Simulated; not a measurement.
## Electronic structure of C6O6W in real space

The calculation's input:

```
crystal:
  periodic: [false, false, false]
  atoms:
    - {symbol: W, position_ang: [0.000208, -0.000196, -0.000113]}
    - {symbol: C, position_ang: [-0.008922, -0.002735, 2.074274]}
    - {symbol: O, position_ang: [-0.014898, -0.004070, 3.222875]}
    - {symbol: C, position_ang: [0.009123, 0.003388, -2.074583]}
    - {symbol: O, position_ang: [0.014247, 0.006147, -3.223174]}
    - {symbol: C, position_ang: [2.074651, 0.009583, 0.007807]}
    - {symbol: O, position_ang: [3.223241, 0.014867, 0.011285]}
    - {symbol: C, position_ang: [-2.074184, -0.010301, -0.009210]}
    - {symbol: O, position_ang: [-3.222767, -0.016100, -0.014216]}
    - {symbol: C, position_ang: [-0.010020, 2.074277, 0.003354]}
    - {symbol: O, position_ang: [-0.016369, 3.222861, 0.005705]}
    - {symbol: C, position_ang: [0.010152, -2.074572, -0.002006]}
    - {symbol: O, position_ang: [0.015548, -3.223178, -0.001996]}
basis:
  gaussian: {orbitals: def2-TZVP, initial_orbitals: start.molden}
hamiltonian: {xc: pbe0, dispersion: d4}
scf: {omitted_lower_state_checks: [starts]}
output: {orbitals: {seedname: orbitals}}
```

Run with:

```sh
dft run in.yaml --threads 4 --pin off --events-out ev --progress --plain --max-ram 9574MiB
```

Geometry: r2SCAN-D4/def2-SVP; core potentials replace the inner electrons of W.

These are results of RKS PBE0-D4/def2-TZVP, not measurements.

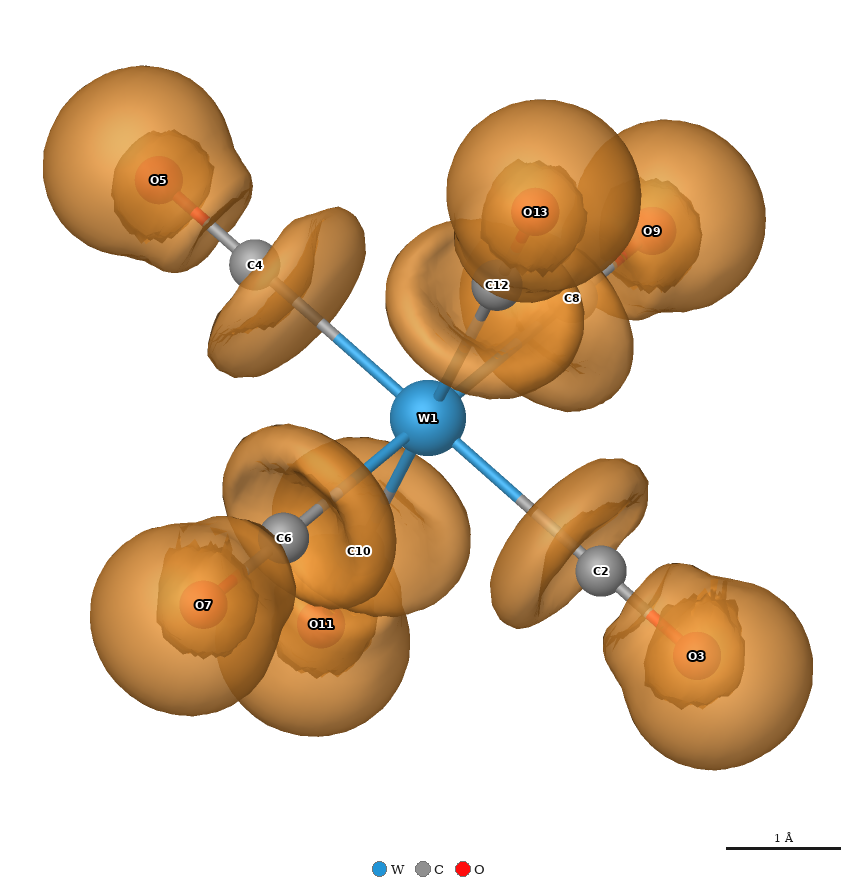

Figure 1. Isosurface of the electron localisation function at 0.75 (orange), seen from one side. Only the valence region is drawn (cores and ρ < 0.01 e/Å³ removed).

Question: Identify the bonds, lone pairs and shells in this picture.

Answer: The surface consists of six lobes of the valence shell of C pointing towards W (polar bonds) and six regions on O in which the atom's valence shell and bonds are merged.


C–O (1.15 Å): the ELF peaks at about 0.85 between the atoms; a short, multiple covalent bond. C–W (2.07 Å): the ELF peaks at about 0.95 in the valence shell of C, 0.5 Å from its nucleus, and is about 0.20 at the midpoint.

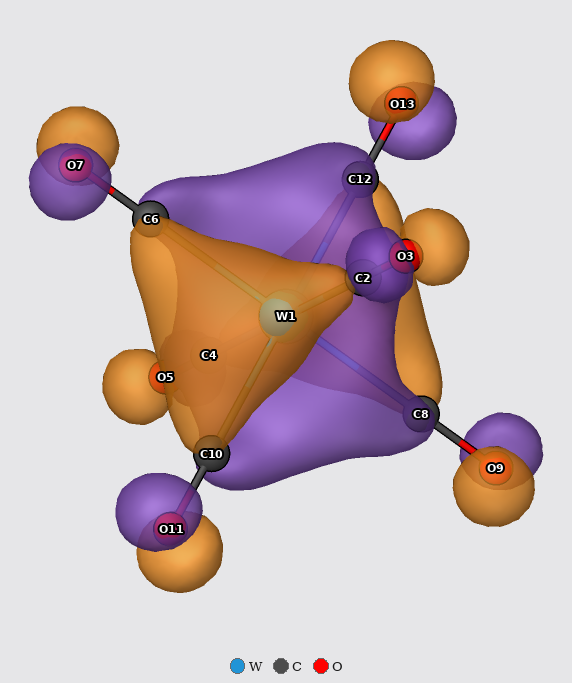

Figure 2. The HOMO at ±0.1 Å⁻³ᐟ² (orange and purple are the two phases), seen at a tilt.

Question: Where does this orbital lie, and at what energy?

Answer: No atom holds more than about 45 % of it (Hirshfeld); by element the shares are W 45 %, C 35 % and O 20 %; it is gerade (even under inversion). It is one of a degenerate set, so its orientation is arbitrary. Its energy is −7.22 eV.

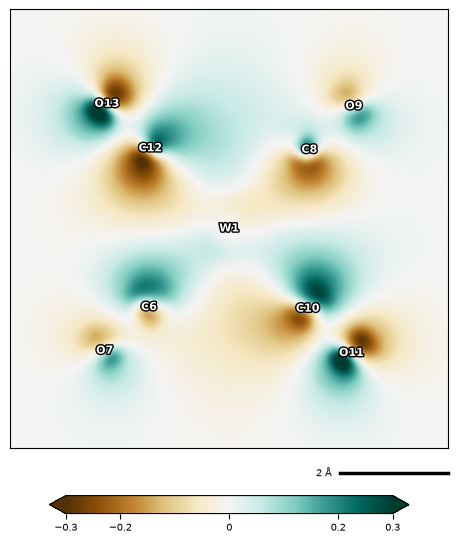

Figure 3. The LUMO on the plane of atoms C6, W1 and C10 (values in Å⁻³ᐟ²; the overall sign is arbitrary).

Question: Where does this orbital lie, and at what energy?

Answer: By Hirshfeld shares it lies mainly on C2 (about 10 %), C4 (about 10 %), C6 (about 10 %), C8 (about 10 %), C10 (about 10 %) and C12 (about 10 %); it is ungerade (odd under inversion). It is one of a degenerate set, so its orientation is arbitrary. Its energy is −2.07 eV.

The PBE0-D4/def2-TZVP single point behind this (13 atoms in its input) needed 13 s of wall time on 4 threads of Intel Xeon 6975P-C. The host was shared, and the program was a development build.
